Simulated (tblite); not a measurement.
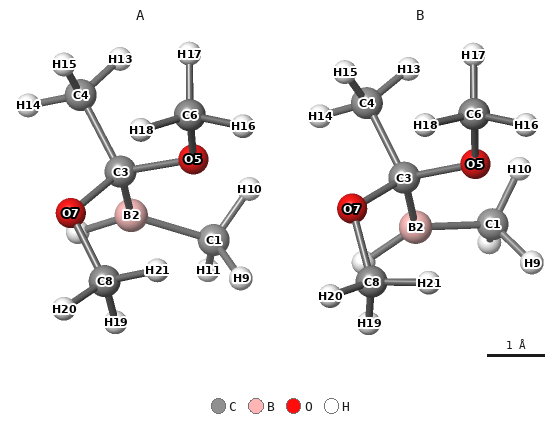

Two geometries of C₅H₁₃BO₂, drawn at one scale. One is the start of a relaxation, the other its converged end. Style: ball-and-stick. Shown from a free direction.

All numbers below come from GFN2-xTB geometry optimisation, gas phase in tblite. 

Which of the two is the end point?

Answer. Structure B is the relaxed one. An H atom moves most after the best rigid fit: 0.66 Å. By element the largest moves are H 0.66 Å, C 0.31 Å, B 0.25 Å, O 0.16 Å. Some distances before and after: B–C 1.606 → 1.560 Å, C–H 1.123 → 1.090 Å, C–O 1.422 → 1.407 Å, C–H 1.102 → 1.087 Å. Bond angles that change, for instance: B–C–H 109.5° → 114.7°, B–C–O 110.7° → 115.1°, C–B–H 118.2° → 122.5°. Groups turn about B–C by about 25°, B–C by about 20°. After 120 geometry steps the energy has fallen by 6.41 kcal/mol.

The GFN2-xTB geometry optimisation behind this (21 atoms in its input) took 1.3 s (wall time) on one thread of Arm Neoverse N1, with a peak memory of 0.18 GiB. The host was shared with other jobs.
